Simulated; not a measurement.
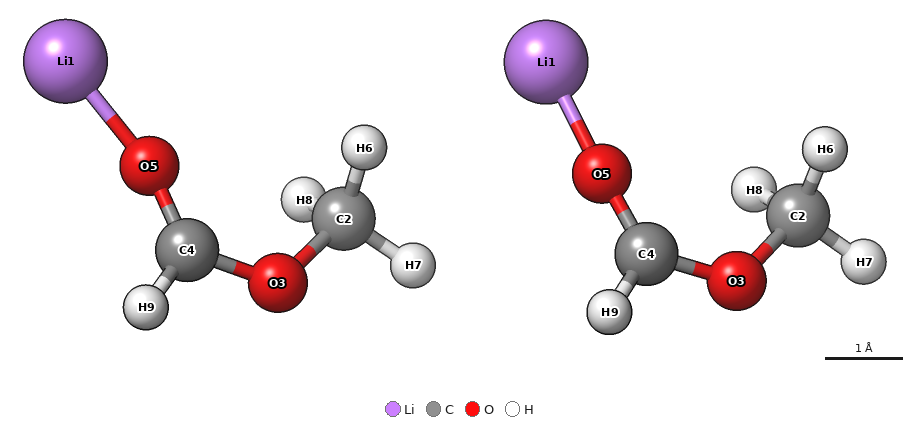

Two geometries of C2H4LiO2 (charge +1) (coarse preliminary run), drawn at one scale. One is the start of a relaxation, the other its converged end. A ball-and-stick model, seen at a tilt.

The calculation used an electronic-structure code, RKS PBE-D4/def2-SVP. (force threshold 0.03 eV/Å; at most 250 steps)

> Which one is relaxed?

The left one is the relaxed one. The energy falls by 0.095 eV in 9 accepted moves (11 points after the start). The largest force component goes from 1.2 to 0.028 eV/Å. The line search rejected the trial steps at points 6, 10 of the run, counted from 0. The forces were under the threshold at step 8 (counted from 0), but the run went on from there. Li1 moves most after the best rigid fit: 0.36 Å. Largest moves by element: Li 0.36 Å, H 0.20 Å, O 0.14 Å, C 0.07 Å. Among the contacts that change: Li1–O5 1.684 → 1.751 Å, O3–C4 1.274 → 1.299 Å, C2–O3 1.431 → 1.453 Å, C2–H7 1.087 → 1.103 Å. Bond angles that change, for instance: Li1–O5–C4 177.2° → 162.8°.

A run of the calculation behind this (9 atoms in its input) took 6.5 s (wall time) on 4 threads of Intel Xeon 6975P-C. Launch command: `dft run in.yaml --threads 4 --pin off --events-out ev --progress --plain --max-ram 9574MiB`. The host was shared, so the time is rough. The program was a development build.
